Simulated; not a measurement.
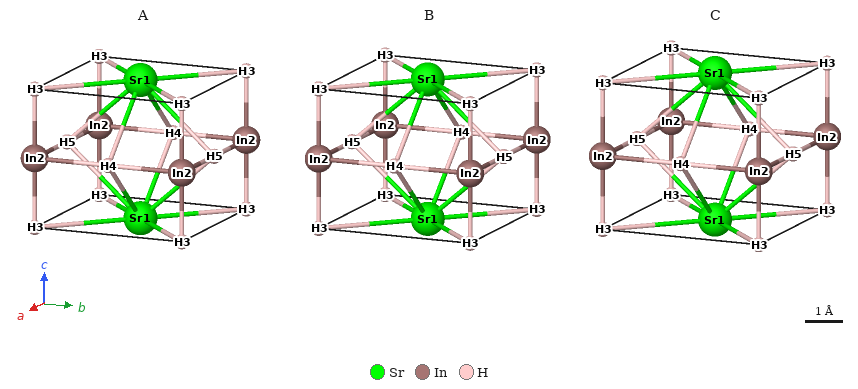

3 geometries from one relaxation of crystalline SrInH$_{3}$ (a generated structure, set up in P4/mmm) (coarse preliminary run), in shuffled order. A ball-and-stick model of the cell of the calculation, seen slightly off an axis.

Theory: DFT PBE, scalar-relativistic, plane waves, PAW. Set-up: plane-wave cutoff 420 eV; k-point mesh 4 × 4 × 4; occupations gaussian; smearing width 0.1 eV; no spin polarisation; cell and atoms relaxed; force threshold 0.04 eV/Å; at most 70 steps.

Order the frames from highest to lowest energy.

C, B, A. They are steps 0, 1, 3, at +0.196 eV per cell of the calculation, +29.2 meV per cell of the calculation relative to the last. No atom moves by more than 0.005 Å relative to the cell. The volume changes by −16.3 %, with a = b 4.732 → 4.461 Å (−5.7 %), c 4.176 → 3.935 Å (−5.8 %). Some distances before and after: Sr1–H3 3.346 → 3.154 Å, Sr1–H4 3.156 → 2.974 Å, In2–H4 2.366 → 2.230 Å, In2–H3 2.088 → 1.968 Å. The space group stays P4/mmm (No. 123). After 2 accepted moves (3 points after the start) the energy has fallen by 0.196 eV per cell of the calculation. All forces vanish by symmetry, so only the cell relaxes. The pressure goes from −3.70 to −0.24 GPa. The SCF was repeated once at an unchanged geometry on a basis and grid sized afresh for the cell, which shifted the energy by 5.0 meV per cell of the calculation at most. Cost: 6.8 s on 1 thread of Arm Neoverse V2, on a shared host, peak memory 0.34 GiB.

Limits of the set-up: the k-point mesh is coarse for a cell with partly filled bands.
